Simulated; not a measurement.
# Bands of SrMoO₃ along high-symmetry lines, by shell

SrMoO₃, cubic, space group Pm3̄m (No. 221); a = 3.976 Å. An LDA calculation by the program (a plane-wave cutoff of 420 eV and 8 × 8 × 8 k-points). The size of the dots shows how much of each state lies on each shell, as shares of the weight projected on atoms.

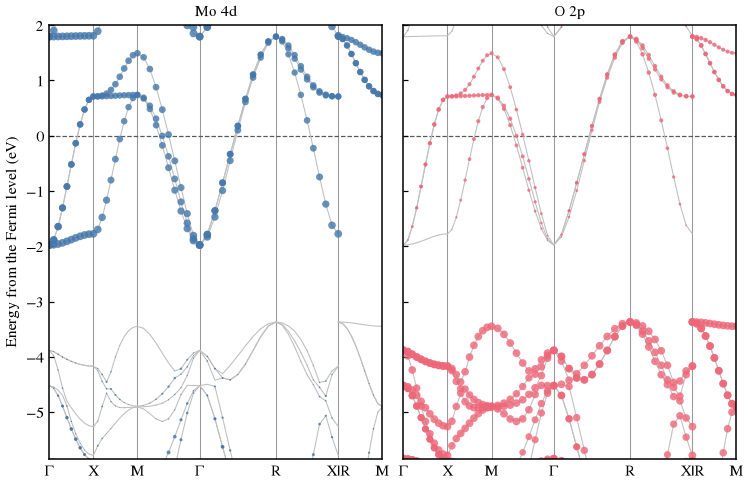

Within 0.3 eV of the Fermi level the states on these lines have 74 % of their weight on Mo 4d and 26 % on O 2p. Spin–orbit coupling isn't included.

Measured cost: 0.89 s on 16 threads of Intel Xeon 6975P-C (Granite Rapids), shared host (SCF and bands, LDA, SrMoO3, 5 atoms, k-mesh 8×8×8, cutoff 420 eV).
